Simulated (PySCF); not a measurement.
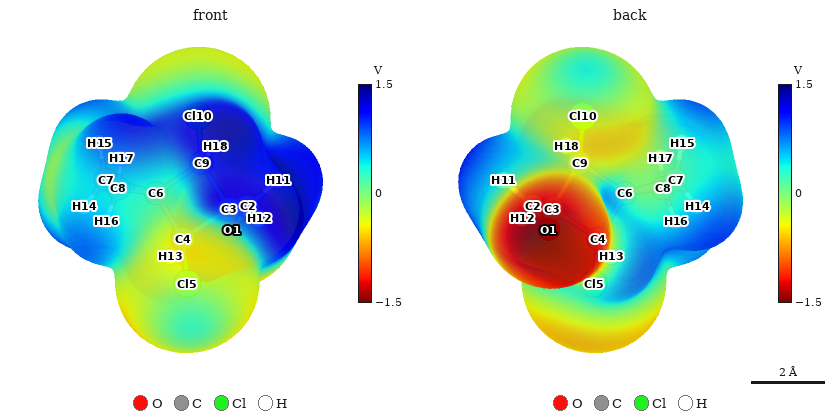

The picture shows: C₇H₈Cl₂O. The molecular electrostatic potential painted on the density surface at 0.002 e/bohr³, seen from the front and from behind; the colour scale runs from red (negative) to blue (positive).

Geometry: GFN2-xTB.

All numbers below come from PySCF, PBE0/pcSseg-1, SCF density, gas phase, non-relativistic.

```xyz
18

O     2.6014    0.0190   -1.6956
C     2.4616    0.3958   -0.5707
C     1.4284   -0.1305    0.3946
C     0.3959   -1.0894   -0.2216
Cl    0.2405   -2.6371    0.6343
C    -0.6966   -0.0806    0.0818
C    -1.8552    0.2719   -0.7961
C    -2.0930   -0.3568    0.5415
C     0.2959    0.8693    0.7260
Cl    0.4536    2.4534   -0.0774
H     3.0987    1.1856   -0.1324
H     1.9375   -0.5140    1.2808
H     0.5680   -1.3142   -1.2753
H    -2.0087   -0.3247   -1.6821
H    -2.0833    1.3190   -0.9235
H    -2.4075   -1.3883    0.5815
H    -2.4882    0.2571    1.3364
H     0.1422    1.0707    1.7861
```

Q: Which sites attract a positive test charge, and which a negative one?

A: A positive charge is drawn to the negative regions and a negative charge to the positive ones. The most negative region (about −1.4 V) lies over O1, the most positive (about +1.4 V) over C2, C3, H12 and H18. Cl5 shows a σ-hole: about +0.3 V at the tip opposite its bond, against about −0.3 V on its flanks. Cl10 shows a σ-hole: about +0.4 V at the tip opposite its bond, against about −0.1 V on its flanks. O1 is a likely acceptor of a hydrogen bond.

Time and hardware: the PBE0/pcSseg-1 NMR shielding run behind this (18 atoms in its input) took 51 s of wall time on one thread of AMD EPYC 7B13, with a peak memory of 1.1 GiB. The host was shared, so the time is rough.
